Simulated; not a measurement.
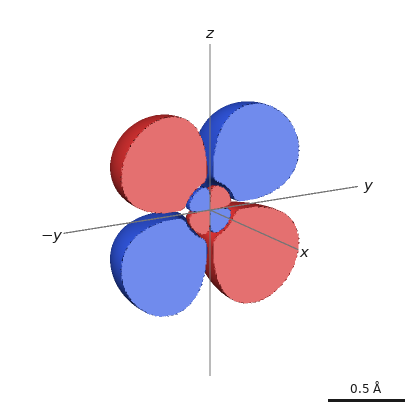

**Figure 1.** The 4d(yz) orbital of up spin. The radial function comes from the spherical calculation and is multiplied by a real spherical harmonic; the overall sign is chosen so that the largest lobe of P(r) is positive; at the scalar-relativistic level it is the large component. The surface of constant |ψ| that holds about 90 % of the electron is drawn, blue where ψ is positive and red where it is negative, with the half in front of the yz plane cut away and the cut face painted. It has the nodal planes xy and xz and 1 radial node, at r = 0.343 bohr. The outermost maximum of P² lies at 0.748 bohr, ⟨r⟩ = 0.875 bohr, 90 % of the charge lies within 1.33 bohr, and the eigenvalue is −86.8 eV, with 5 electrons in the shell for this spin.

# Atomic calculation for Xe (charge +2.5)

- system: Xe with charge +2.5 in the configuration [Kr] 4d10 5s2 5p3.5 (5p: 2.5 up, 1 down).
- method: scalar-relativistic Kohn-Sham, LDA (Slater exchange, Perdew-Wang correlation), spin-polarised, spherical densities, finite nucleus (the in-house radial solver)

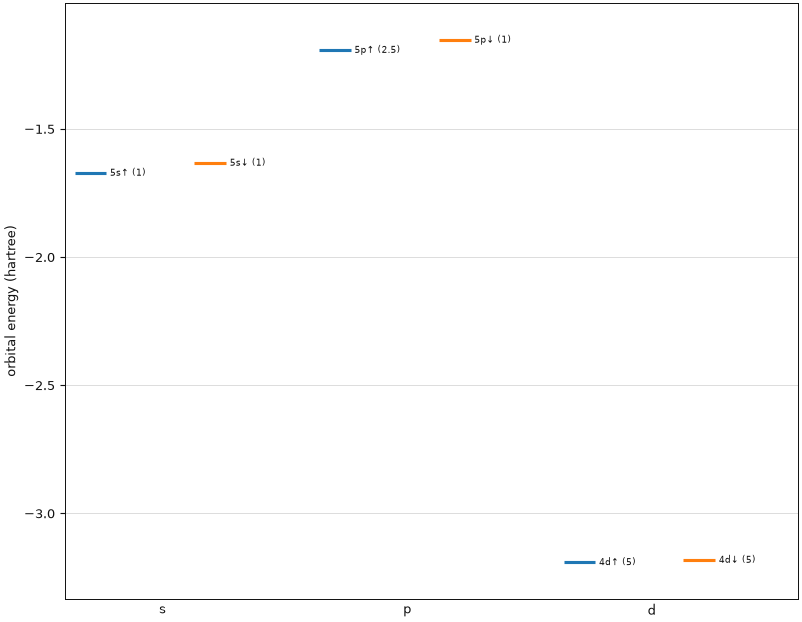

**Figure 2.** The outer levels are drawn by angular momentum (occupations in brackets, up spins at the left of each column and down spins at the right). The highest occupied level is 5p down at −1.15 hartree. The highest 4 occupied levels, from the top down, are 5p down (−1.15 hartree), 5p up (−1.19 hartree), 5s down (−1.63 hartree), 5s up (−1.67 hartree). The largest exchange splitting (down less up) among the shells drawn in both spins is that of 5p, 0.0396 hartree.

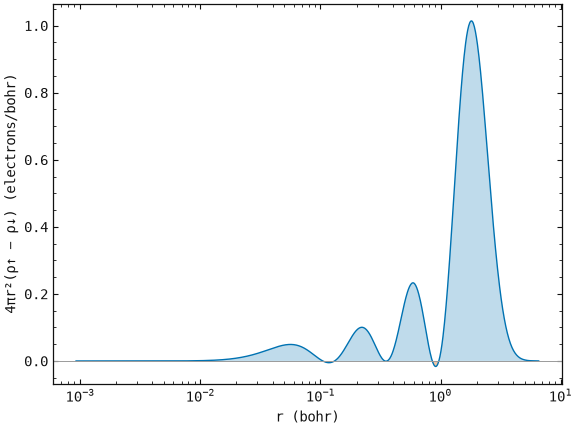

**Figure 3.** The radial spin density. The curve integrates to 1.5 unpaired electrons, held by 5p (+1.5). Its largest value, 1.01 electrons/bohr, lies near r = 1.8 bohr. Regions of the opposite sign are negligible.

These pictures come from the run below.

## The input
```
Z 54
configuration [Kr] 4d10 5s2 5p2.5 5p1
relativity scalar-relativistic
functional lda,pw
spin polarised
nucleus finite rms 4.7859 fm
c 137.035999084
```

Energies in input and log are in hartree, lengths in bohr (the nuclear radius in fm).

## Output
```
1s      1   1.0000       -1262.73672241
2s      1   1.0000        -197.42309585
2p      1   3.0000        -177.36024725
3s      1   1.0000         -41.17229386
3p      1   3.0000         -34.69022240
3d      1   5.0000         -25.04645401
4s      1   1.0000          -8.24835533
4p      1   3.0000          -6.19129191
4d      1   5.0000          -3.19054622
5s      1   1.0000          -1.67123803
5p      1   2.5000          -1.19185780
1s      2   1.0000       -1262.73393429
2s      2   1.0000        -197.42152751
2p      2   3.0000        -177.35796609
3s      2   1.0000         -41.16977885
3p      2   3.0000         -34.68748403
3d      2   5.0000         -25.04387478
4s      2   1.0000          -8.24293772
4p      2   3.0000          -6.18528749
4d      2   5.0000          -3.18160761
5s      2   1.0000          -1.63218314
5p      2   1.0000          -1.15226111
Etot -7439.301396936237
Ekin 7820.8113059465595
Encl -17960.05933421458
Eh 2879.6647060032083
Exc -179.71807467142523
err 3.892170739549061e-09
it 14
```

## Orbitals

| orbital | occupation | energy (eV) | ⟨r⟩ (bohr) | outer maximum (bohr) |
| --- | --- | --- | --- | --- |
| 1s up | 1 | −34360.8 | 0.02668 | 0.0172 |
| 1s down | 1 | −34360.7 | 0.02668 | 0.0172 |
| 2s up | 1 | −5372.2 | 0.1147 | 0.0971 |
| 2s down | 1 | −5372.1 | 0.1147 | 0.0971 |
| 2p up | 3 | −4826.2 | 0.1003 | 0.0778 |
| 2p down | 3 | −4826.2 | 0.1003 | 0.0778 |
| 3s up | 1 | −1120.4 | 0.3069 | 0.279 |
| 3s down | 1 | −1120.3 | 0.3069 | 0.279 |
| 3p up | 3 | −943.969 | 0.3047 | 0.273 |
| 3p down | 3 | −943.895 | 0.3047 | 0.273 |
| 3d up | 5 | −681.549 | 0.2810 | 0.226 |
| 3d down | 5 | −681.479 | 0.2810 | 0.226 |
| 4s up | 1 | −224.449 | 0.7167 | 0.661 |
| 4s down | 1 | −224.302 | 0.7165 | 0.661 |
| 4p up | 3 | −168.474 | 0.7648 | 0.693 |
| 4p down | 3 | −168.310 | 0.7644 | 0.693 |
| 4d up | 5 | −86.819 | 0.8753 | 0.748 |
| 4d down | 5 | −86.576 | 0.8732 | 0.748 |
| 5s up | 1 | −45.477 | 1.762 | 1.59 |
| 5s down | 1 | −44.414 | 1.761 | 1.58 |
| 5p up | 2.5 | −32.432 | 2.039 | 1.81 |
| 5p down | 1 | −31.355 | 2.048 | 1.81 |

## Results in brief

```tsv
quantity	value
outcome	converged
total energy	−7439.3014 hartree
kinetic energy	7820.8113 hartree
electron–nucleus energy	−17960.0593 hartree
Hartree energy	2879.6647 hartree
exchange–correlation energy	−179.718075 hartree
radius at density 0.001 e/bohr³	3.74 bohr
SCF iterations	14
hardware	1 CPU thread, shared host
```

Cost: the run behind this needed 0.21 s on one thread (processor not recorded).
